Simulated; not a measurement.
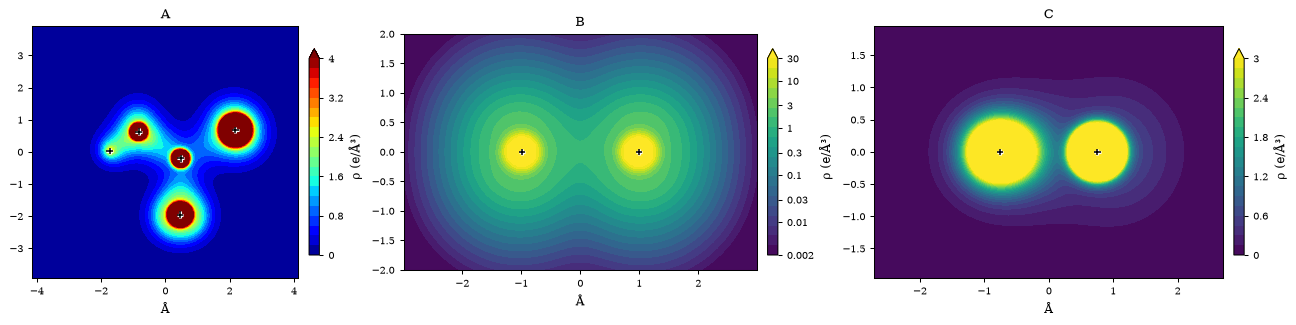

The electron density of 3 systems, each on a plane through atoms (crosses mark nuclei in the plane).

Theory: RKS PBE0-D4/def2-TZVPP.

System 1: Cl2, a plane that holds the molecular axis. Geometry: PBE0-D4/def2-TZVP.

```xyz
2

Cl    0.8457   -0.2816    0.4336
Cl   -0.8457    0.2816   -0.4336
```

System 2: SiO (SMILES O=[Si]), a plane that holds the molecular axis. Geometry: PBE0-D4/def2-TZVP.

```yaml
atoms:
  - { symbol: O, position_ang: [-0.6407, 0.2315, -0.3240] }
  - { symbol: Si, position_ang: [0.6407, -0.2315, 0.3240] }
```

System 3: CH3BBrCl (SMILES CB(Cl)Br), the plane of atoms Cl3, B2 and Br4. Geometry: PBE0-D4/def2-TZVP.

```xyz
7

C     0.0572    0.7565    0.0317
B     0.0218   -0.7937    0.0058
Cl    1.0795   -1.7678    0.9941
Br   -1.2195   -1.7061   -1.1369
H     0.8201    1.1575    0.6987
H     0.2233    1.1444   -0.9783
H    -0.9211    1.1413    0.3391
```

Which map belongs to which system?

Answer. Panel A is system 3, CH3BBrCl: the plane holds C, B, Cl, Br and H. C–B (1.55 Å): the density is about 1.5 e/Å³ at the midpoint. Panel B is system 1, Cl2: the plane holds Cl. Cl–Cl (1.98 Å): ρ at the midpoint is about 1.1 e/Å³. Panel C is system 2, SiO: the plane holds O and Si. Si–O (1.51 Å): ρ at the midpoint is about 1.6 e/Å³.

Time and hardware: 3 timed runs behind this (PBE0-D4/def2-TZVPP single point; inputs of 2 to 7 atoms) needed 0.2 to 4.9 s of wall time each, on 2 threads of AMD EPYC 7R13 (where recorded). Launch command of the longest: `dft run in.yaml --threads 2 --pin off --events-out ev --progress --plain --max-ram 32768MiB --backend cpu`. Some hosts were shared, so the times are rough. The program was a development build.
